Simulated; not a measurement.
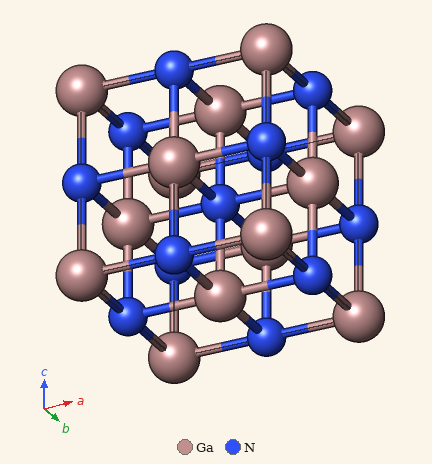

The figure gives a ball-and-stick picture of the atoms, viewed from a general direction. Thin lines show the conventional unit cell, with boundary atoms drawn in all their periodic places.

GaN, space group Fm-3m (No. 225), a = 4.22 Å, b = 4.22 Å, c = 4.22 Å, α = 90.00°, β = 90.00°, γ = 90.00°.

The numbers come from DFT, r2SCAN, plane waves, PAW, using wavefunction cutoff 500 eV, k-points about 0.32 Å⁻¹ apart, no spin polarisation.

How large a gap does the method give, if there is one?

A semiconductor at this level, with a gap of 1.19 eV, indirect; the smallest direct gap is 3.38 eV.

Estimate ε∞.

ε∞ averages 7.3.

The cell started as a structure type filled with these elements by a generator (whether the compound takes this form wasn't checked). Earlier steps of the study may have refined or changed the cell and positions. It was the input of a calculation with the program.

The run behind this (2 atoms in its input) took 45 s (wall time) on 2 threads (processor not recorded). The program was a development build.
